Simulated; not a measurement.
ClH₃Si₃

```yaml
atoms:
  - { symbol: Cl, position_ang: [2.1606, -1.3595, -3.8167] }
  - { symbol: Si, position_ang: [-1.5054, -1.7798, -2.4281] }
  - { symbol: Si, position_ang: [-0.7444, 0.2480, -1.8369] }
  - { symbol: Si, position_ang: [0.3540, -0.3395, -3.6709] }
  - { symbol: H, position_ang: [-0.1938, 0.6714, -0.5216] }
  - { symbol: H, position_ang: [0.1430, 0.2948, -5.0003] }
  - { symbol: H, position_ang: [-0.9225, -1.4402, -3.9570] }
```

Geometry: r2SCAN-D4/def2-SVP.

All numbers below come from an electronic-structure code, isolated molecule in a Gaussian basis; Kohn-Sham density functional theory, functional PBE0.

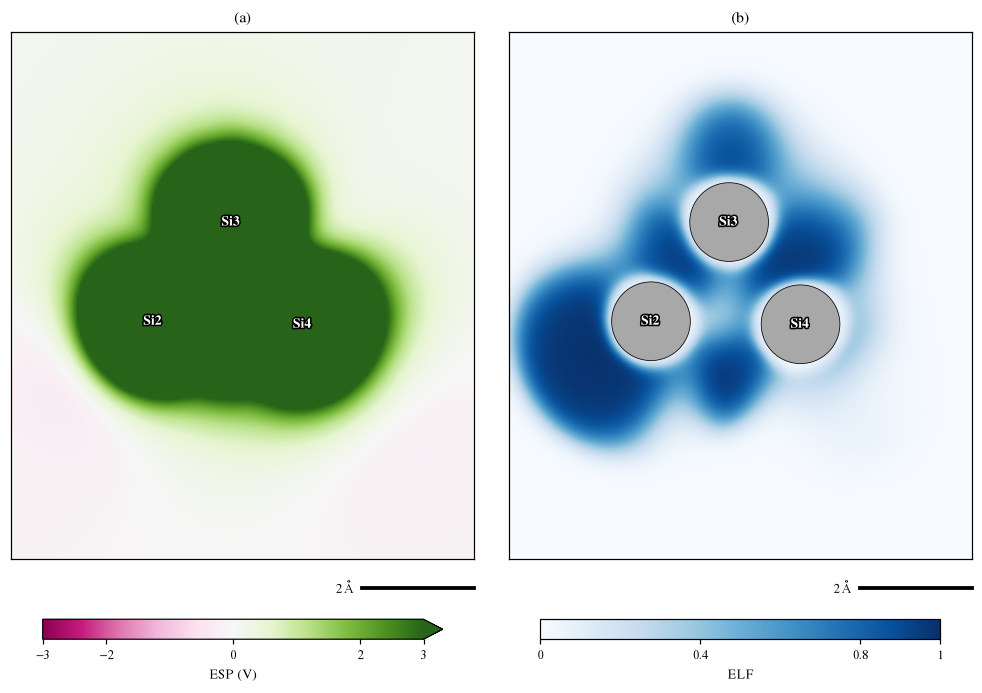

Figure 1. (a) molecular electrostatic potential; (b) electron localisation function on the plane of atoms Si2, Si3 and Si4. Grey discs cover the atomic cores in the ELF map.

Q: What does the map show?

A: Atoms in the plane: Si. Si–Si (2.22 Å): the ELF peaks at about 0.90 between the atoms: localised, covalent bonding. The ELF also peaks beside Si2, away from the bonds: lone-pair regions. In this plane, outside the dense part of the molecule, the potential is most negative (−0.3 V) near Si2.

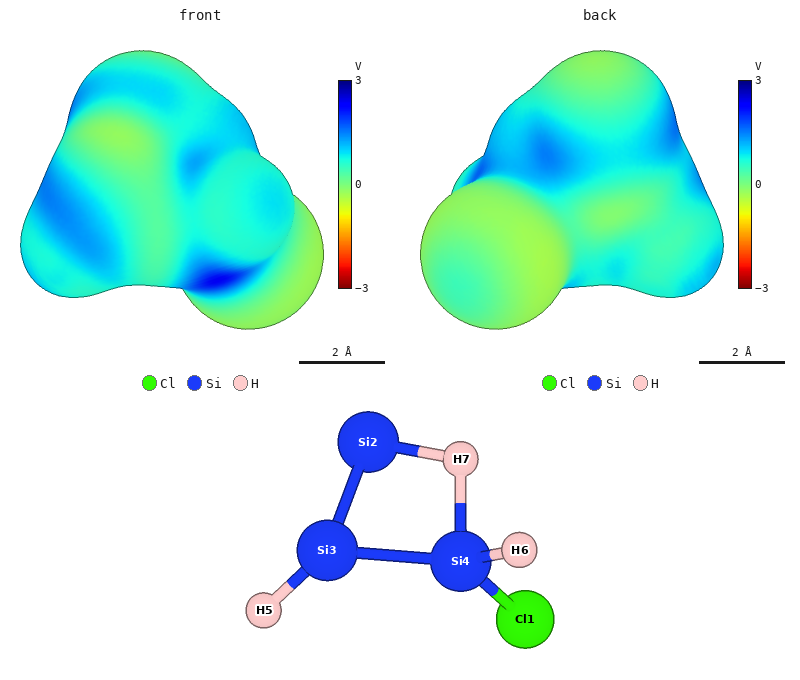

Figure 2. The molecular electrostatic potential painted on the density surface at 0.004 e/bohr³, seen from the front and from behind; red is negative and blue positive. The bare structure is drawn below in the same view.

Q: Which sites attract a positive test charge, and which a negative one?

A: A positive charge is drawn to the negative regions and a negative charge to the positive ones. The most negative region (about −0.3 V) lies over Cl1, the most positive (about +2.1 V) over Si4. Cl1 shows a σ-hole: about +0.5 V at the tip opposite its bond, against about −0.2 V on its flanks.

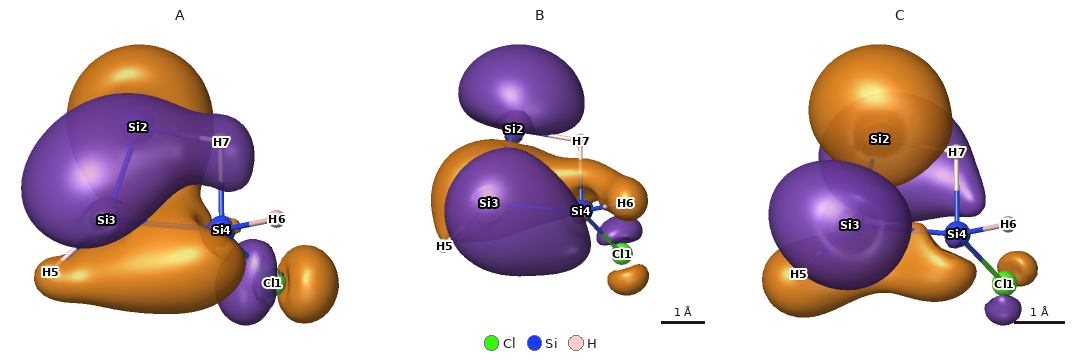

Figure 3. Three frontier orbitals at ±0.08 Å⁻³ᐟ² (orange and purple are the two phases), in no order.

Q: Order the three orbitals by energy and name them.

A: A is the HOMO−1 (−6.89 eV). It lies mainly on Si3 (about 40 %), Si2 (about 35 %), Si4 (about 15 %) and Cl1 (about 5 %). B is the HOMO (−6.40 eV). By Hirshfeld shares it lies mainly on Si2 (about 40 %), Si3 (about 35 %) and Si4 (about 15 %). C is the LUMO (−2.63 eV). It lies mainly on Si2 (about 50 %), Si3 (about 35 %) and Si4 (about 10 %).

Q: What is the HOMO–LUMO gap?

A: 3.77 eV between the orbital energies.

Timing: the run behind this (7 atoms in its input) took 29 s of wall time on one thread of Intel Xeon at 2.5 GHz (Skylake/Cascade Lake). The command was `dft run input.yaml --threads 1 --pin off --max-ram 2610MiB --events-out events.jsonl --progress --plain --runs-dir runs`. The host was shared, so the time is rough. The program was a development build.
